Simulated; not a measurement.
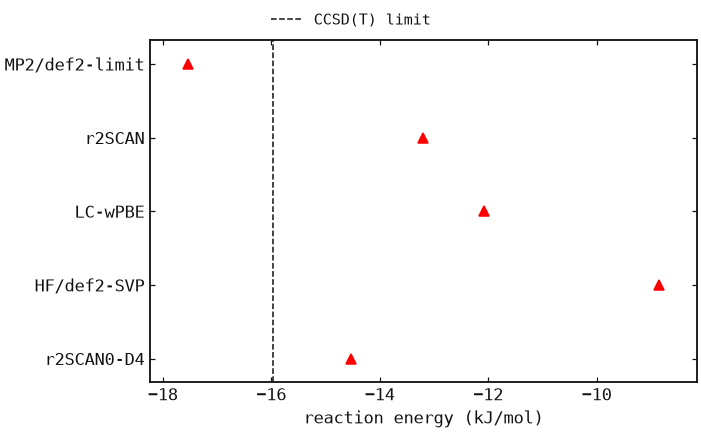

Electronic reaction energy of SnHBrClF ([F][SnH]([Cl])[Br]) + HBr (Br) → SnHBr₂F ([F][SnH]([Br])[Br]) + HCl (Cl) (SMILES in brackets) at several levels (functionals in def2-TZVPP unless a basis is named), isolated molecules at PBE0-D4 triple-zeta geometries, minima by their frequencies, no zero-point or thermal terms. The line is frozen-core CCSD(T) at the basis limit (MP2 extrapolated from triple and quadruple zeta, plus CCSD(T) less MP2 in a smaller set). No dispersion term is added to r2SCAN and LC-wPBE. The distance of HF/def2-SVP to the limit includes basis error. Core potentials past Kr.

Which level comes closest to the line (CCSD(T) limit), and which misses most?

Answer. Closest r2SCAN0-D4 (−14.5 kJ/mol), against −16.0 kJ/mol; farthest HF/def2-SVP (−8.8 kJ/mol).

Give the values.

Answer.
```tsv
level	kJ/mol	less CCSD(T) limit
MP2/def2-limit	−17.5	−1.6
r2SCAN	−13.2	2.8
LC-wPBE	−12.1	3.9
HF/def2-SVP	−8.8	7.1
r2SCAN0-D4	−14.5	1.4
CCSD(T) limit	−16.0	0.0
```

Caveats: no scalar relativity up to krypton; outer-core shells are correlated without core-valence functions, which makes the correlated values less sure; spin-orbit coupling is left out, and with Sn it can shift these values.
